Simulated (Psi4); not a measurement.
# FNO-MP3/6-311G(d) (sfX2C) run of MgHSCl (SMILES [SH][Mg][Cl])

Aim: the energy change on altering one bond length of MgHSCl at FNO-MP3/6-311G* (sfX2C), from 2 runs. Input form: a QCSchema input.

The results are computed with Psi4 1.11.

4 further runs of the same task are left out: 4 set aside as unsound or not needed.

**1. The system as given**

The species is MgHSCl (4 atoms), meant as a singlet with charge 0. SMILES: `[SH][Mg][Cl]`. Geometry: relaxed at PBE0-D4/def2-TZVP.

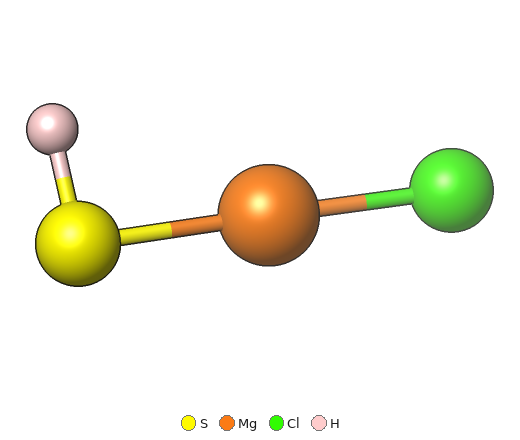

Viewed from a chosen angle; sulfur yellow, magnesium orange, chlorine green, hydrogen pink.

**2. A single-point energy at FNO-MP3/6-311G(d) (sfX2C)**

The input, input.json:

```json
{
 "schema_name": "qcschema_input",
 "schema_version": 1,
 "molecule": {
  "schema_name": "qcschema_molecule",
  "schema_version": 2,
  "symbols": ["S", "Mg", "Cl", "H"],
  "geometry": [-0.60433441, 2.97121639, -0.97188615, -0.45617989, -1.24003828, -0.10469083, -0.35791413, -5.27460356, 0.69636408, 1.52368617, 3.42947497, 0.34147351],
  "molecular_charge": 0,
  "molecular_multiplicity": 1
 },
 "driver": "energy",
 "model": {
  "method": "fno-mp3",
  "basis": "6-311G*"
 },
 "keywords": {
  "reference": "rhf",
  "scf_type": "pk",
  "freeze_core": true,
  "mp_type": "conv",
  "relativistic": "x2c"
 }
}
```

Command:

```sh
$ psi4 --qcschema input.json -n 1 --memory 1600MB
```

stdout, shortened:

```text
[...]
  Running in c1 symmetry.
[...]
  Nuclear repulsion =  137.084831835941088
[...]
  Multiplicity = 1
[...]
  Nalpha       = 23
  Nbeta        = 23
[...]
    Number of basis functions: 81
[...]
    WARNING: The X2C and Dirac Hamiltonians have substatially different eigenvalues!
             This is probably caused by the recontraction of the basis set.
[...]
   @RHF iter   1: -1059.86373442034551   -7.91101e-01   5.81126e-03 ADIIS/DIIS
[...]
   @RHF iter  11: -1059.94920058368052   -3.18323e-12   4.36600e-09 DIIS
[...]
    Orbital Energies [Eh]
    ---------------------
    Doubly Occupied:
       1A   -105.132803     2A    -92.179616     3A    -49.170055
       4A    -10.598054     5A     -8.991602     6A     -8.001019
       7A     -7.999693     8A     -7.999679     9A     -6.624754
      10A     -6.623081    11A     -6.621939    12A     -3.842515
      13A     -2.351354    14A     -2.351155    15A     -2.350794
      16A     -1.055543    17A     -0.943248    18A     -0.537112
      19A     -0.494657    20A     -0.448948    21A     -0.448873
      22A     -0.415567    23A     -0.374230
[...]
  @RHF Final Energy: -1059.94920058368052
   => Energetics <=
    Nuclear Repulsion Energy =            137.0848318359410882
    One-Electron Energy =               -1742.9554871514258139
    Two-Electron Energy =                 545.9214547318041468
    Total Energy =                      -1059.9492005836805220
[...]
 Multipole Moments:
 ------------------------------------------------------------------------------------
     Multipole            Electronic (a.u.)      Nuclear  (a.u.)        Total (a.u.)
 ------------------------------------------------------------------------------------
 L = 1.  Multiply by 2.5417464519 to convert [e a0] to [Debye]
 Dipole X            :         -0.6488977            0.9322652            0.2833675
 Dipole Y            :         -4.0553329            4.3303694            0.2750365
 Dipole Z            :          0.3154703           -0.1790903            0.1363800
 Magnitude           :                                                    0.4177819
[...]
      * MP2 total energy:                  -1060.236720118557
[...]
      * MP2 total energy:                  -1060.236720118557
[...]
      * MP3 total energy:                  -1060.263337329110
[...]
```

The result, in JSON:

```text
{
 "driver": "energy",
 "model": {
  "method": "fno-mp3",
  "basis": "6-311G*"
 },
 "success": true,
 "return_result": -1060.26333732911,
 "properties": {
  "calcinfo_nbasis": 81,
  "calcinfo_nmo": 81,
  "calcinfo_nalpha": 23,
  "calcinfo_nbeta": 23,
  "calcinfo_natom": 4,
  "nuclear_repulsion_energy": 137.0848318359411,
  "return_energy": -1060.26333732911,
  "scf_one_electron_energy": -1742.9554871514258,
  "scf_two_electron_energy": 545.9214547318041,
  "scf_dipole_moment": [0.28336751806116434, 0.27503649683763687, 0.13637998583115146],
  "scf_total_energy": -1059.9492005836805,
  "scf_iterations": 11,
  "mp2_same_spin_correlation_energy": -0.07236802096003425,
  "mp2_opposite_spin_correlation_energy": -0.21515151391674844,
  "mp2_singles_energy": 0.0,
  "mp2_doubles_energy": -0.2875195348767827,
  "mp2_correlation_energy": -0.2875195348767827,
  "mp2_total_energy": -1060.2367201185573
 }
}
```

Run time: 4.2 s. Hardware: 1 thread of INTEL XEON PLATINUM 8581C at 2.30GHz (Emerald Rapids), shared host; peak memory 0.45 GiB.

**3. The distorted shape, same level**

The input, job.json:

```json
{
 "schema_name": "qcschema_input",
 "schema_version": 1,
 "molecule": {
  "schema_name": "qcschema_molecule",
  "schema_version": 2,
  "symbols": ["S", "Mg", "Cl", "H"],
  "geometry": [-0.62398946, 3.7782107, -1.13211413, -0.47583493, -0.43304397, -0.26491882, -0.35791413, -5.27460356, 0.69636408, 1.50403113, 4.23646928, 0.18124552],
  "molecular_charge": 0,
  "molecular_multiplicity": 1
 },
 "driver": "energy",
 "model": {
  "method": "fno-mp3",
  "basis": "6-311G*"
 },
 "keywords": {
  "reference": "rhf",
  "scf_type": "pk",
  "freeze_core": true,
  "mp_type": "conv",
  "relativistic": "x2c"
 }
}
```

Command:

```sh
$ psi4 --qcschema job.json -n 1 --memory 1600MB
```

stdout, shortened:

```text
[...]
  Running in c1 symmetry.
[...]
  Nuclear repulsion =  125.786244829496297
[...]
  Multiplicity = 1
[...]
  Nalpha       = 23
  Nbeta        = 23
[...]
    Number of basis functions: 81
[...]
    WARNING: The X2C and Dirac Hamiltonians have substatially different eigenvalues!
             This is probably caused by the recontraction of the basis set.
[...]
   @RHF iter   1: -1059.82575926632535   -8.71393e-01   5.90924e-03 DIIS/ADIIS
[...]
   @RHF iter  11: -1059.92417153603424   -1.02318e-11   6.31351e-09 DIIS
[...]
    Orbital Energies [Eh]
    ---------------------
    Doubly Occupied:
       1A   -105.113926     2A    -92.195834     3A    -49.212503
       4A    -10.575765     5A     -9.007625     6A     -7.978501
       7A     -7.977436     8A     -7.977427     9A     -6.640669
      10A     -6.639102    11A     -6.637867    12A     -3.879048
      13A     -2.388567    14A     -2.388171    15A     -2.386251
      16A     -1.015040    17A     -0.957863    18A     -0.550746
      19A     -0.453405    20A     -0.423720    21A     -0.415445
      22A     -0.415438    23A     -0.388396
[...]
  @RHF Final Energy: -1059.92417153603424
   => Energetics <=
    Nuclear Repulsion Energy =            125.7862448294962974
    One-Electron Energy =               -1720.1833438182695772
    Two-Electron Energy =                 534.4729274527388725
    Total Energy =                      -1059.9241715360344642
[...]
 Multipole Moments:
 ------------------------------------------------------------------------------------
     Multipole            Electronic (a.u.)      Nuclear  (a.u.)        Total (a.u.)
 ------------------------------------------------------------------------------------
 L = 1.  Multiply by 2.5417464519 to convert [e a0] to [Debye]
 Dipole X            :         -0.6567029            0.9224963            0.2657933
 Dipole Y            :         -3.5651447            4.7314604            1.1663157
 Dipole Z            :          0.2208294           -0.2587266           -0.0378972
 Magnitude           :                                                    1.1968185
[...]
      * MP2 total energy:                  -1060.210779865582
[...]
      * MP2 total energy:                  -1060.210779865582
[...]
      * MP3 total energy:                  -1060.236868586992
[...]
```

The result, in JSON:

```text
{
 "driver": "energy",
 "model": {
  "method": "fno-mp3",
  "basis": "6-311G*"
 },
 "success": true,
 "return_result": -1060.2368685869924,
 "properties": {
  "calcinfo_nbasis": 81,
  "calcinfo_nmo": 81,
  "calcinfo_nalpha": 23,
  "calcinfo_nbeta": 23,
  "calcinfo_natom": 4,
  "nuclear_repulsion_energy": 125.7862448294963,
  "return_energy": -1060.2368685869924,
  "scf_one_electron_energy": -1720.1833438182696,
  "scf_two_electron_energy": 534.4729274527389,
  "scf_dipole_moment": [0.2657933399424003, 1.1663156983826264, -0.03789720972385624],
  "scf_total_energy": -1059.9241715360342,
  "scf_iterations": 11,
  "mp2_same_spin_correlation_energy": -0.07161667020146074,
  "mp2_opposite_spin_correlation_energy": -0.21499165934682266,
  "mp2_singles_energy": 0.0,
  "mp2_doubles_energy": -0.2866083295482834,
  "mp2_correlation_energy": -0.2866083295482834,
  "mp2_total_energy": -1060.2107798655825
 }
}
```

Wall time 4.2 s (1 thread of INTEL XEON PLATINUM 8581C at 2.30GHz (Emerald Rapids), shared host); peak memory 0.45 GiB.

**4. Results**

At FNO-MP3/6-311G* (sfX2C), 15 core orbitals frozen:

```
                                                           quantity           value
                                          first shape: total energy  -1060.26334 Eh
                   first shape: HOMO energy (Hartree–Fock orbitals)       -10.18 eV
                   first shape: LUMO energy (Hartree–Fock orbitals)         0.67 eV
                 first shape: HOMO–LUMO gap (Hartree–Fock orbitals)        10.85 eV
          first shape: correlation energy (15 core orbitals frozen)      -314.1 mEh
                                      distorted shape: total energy  -1060.23687 Eh
               distorted shape: HOMO energy (Hartree–Fock orbitals)       -10.57 eV
               distorted shape: LUMO energy (Hartree–Fock orbitals)        -0.01 eV
             distorted shape: HOMO–LUMO gap (Hartree–Fock orbitals)        10.56 eV
      distorted shape: correlation energy (15 core orbitals frozen)      -312.7 mEh
energy change with the Mg2–Cl3 bond stretched from 2.177 to 2.613 Å        0.720 eV
```

With the Mg2–Cl3 bond stretched from 2.177 to 2.613 Å the energy rises by 0.72 eV (69.5 kJ/mol). The first shape isn't relaxed at this level, so the change isn't measured from a minimum.
